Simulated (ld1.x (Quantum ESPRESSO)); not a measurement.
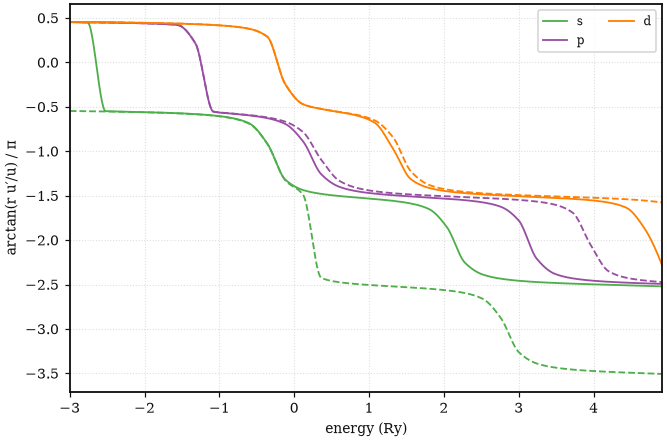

Unwrapped phase arctan(r u′/u) in units of π against energy, all-electron (solid) and pseudo (dashed); the pseudo phase is matched to the all-electron one at the reference energy. Here u = r R(r). A near-vertical step is a level narrower than the spacing of the points behind the curves.

- Element: Ra (Z = 88)
- Generator: ld1.x (Quantum ESPRESSO) 7.5
- Type: norm-conserving Troullier–Martins (Kleinman–Bylander form)
- Functional: PW91
- Relativity: scalar-relativistic
- Frozen core: [Xe] 4f14 5d10 6s2
- Valence charge: 8
- Reference configuration: 6p6 6d0 7s1.5 7p0.5
- Partial waves: 6p (bound): rc 2.05 bohr; 6d (bound, empty): rc 4.00 bohr; 7s (bound): rc 2.95 bohr
- Local potential: the s channel
- Core correction: none

Question: Is there a sign of a ghost state?

Answer: Going away from the reference energies, the phases part by more than π/2 in: s at about 0.2 Ry (above its reference energy, pseudo phase lower); s at about -2.6 Ry (below its reference energy, pseudo phase lower, at the 6s core level, which only the all-electron atom has); p at about 3.2 Ry (above its reference energy, pseudo phase higher); d at about 4.8 Ry (above its reference energy, pseudo phase higher). Such a step is either a state that only one of the two atoms has or an ordinary level shifted in energy. The separate test gives: no ghost state below the valence levels in the p, d, s, f channels.

Question: Counted from its reference energy, which channel leaves the all-electron phase first?

Answer: The s channel: its phase error passes 0.05 rad 0.3 Ry above its reference energy, against 1.1 Ry for p.

Question: Over which energies does the pseudo-atom scatter like the all-electron atom (phases within 0.05 rad)?

Answer: s: between about -2.5 and 0.0 Ry; p: up to about -0.2 Ry; d: up to about 1.0 Ry.

The calculation behind this took 4.5 s (wall time) on one thread (processor not recorded).
